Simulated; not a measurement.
# States layer by layer in Sr/Al(111)

The density of states of Sr/Al(111), projected onto the atoms of each layer (PBE, 6 × 6 k-points in the plane). Symbols along the top name the layers, the dashed line is the Fermi level. The brightest or darkest 1 % of values share one colour.

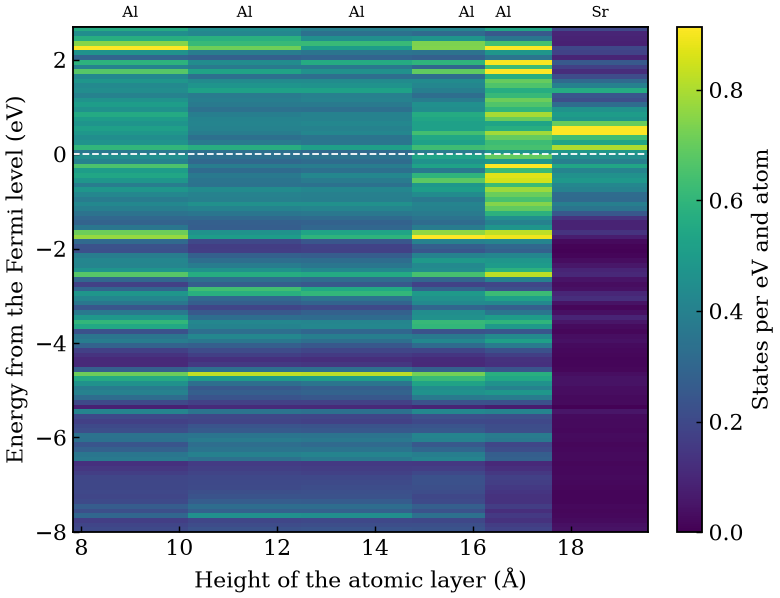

Within 1 eV of the Fermi level the Al layer at 16.6 Å (one atom a cell, where full layers have four) has the most states, 0.69 per eV and atom, and the Al layers at 11.3 and 13.6 Å the fewest, 0.38. There is one Sr atom to 28.4 Å² of surface. Sr sits on the upper face alone, in hcp hollows; whether it would rather sit elsewhere isn't told here. The lower face is bare. Only some of the empty bands were computed, so the map stops below the last of them and may lack states near its top.

The run (relaxation of atoms and DOS, PBE, SrAl16, 17 atoms, k-mesh 6×6×1, cutoff 420 eV) took 59 s on 4 threads of Arm Neoverse V2, shared host.
